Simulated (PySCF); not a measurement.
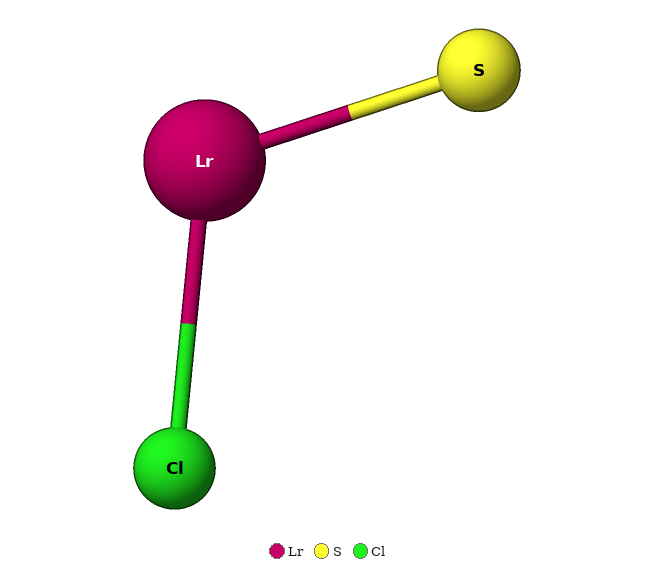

The species is neutral and a spin singlet. The geometry was computed by an optimisation with PBE0/RSC97/def2-SVP with core potentials. Properties computed with RKS-based PBE0, Lr Stuttgart RSC 1997 with ECP60, S def2-SVP, Cl def2-SVP; scalar-relativistic core potentials; density fitting (PySCF 2.14.0).

Estimate the mean static polarisability.

Answer. 71.9 bohr³.

What is the ideal-gas entropy at 298 K (rigid rotor, harmonic)?

Answer. 318.9 J/(mol K).

Estimate the dipole moment.

Answer. 7.34 D.

Give the HOMO energy (Kohn–Sham orbital) at this level.

Answer. −6.46 eV.

The search tried a few shapes and spins; others may lie lower.

The PySCF run behind this (3 atoms in its input) took 58 s of wall time on 4 threads (processor not recorded).
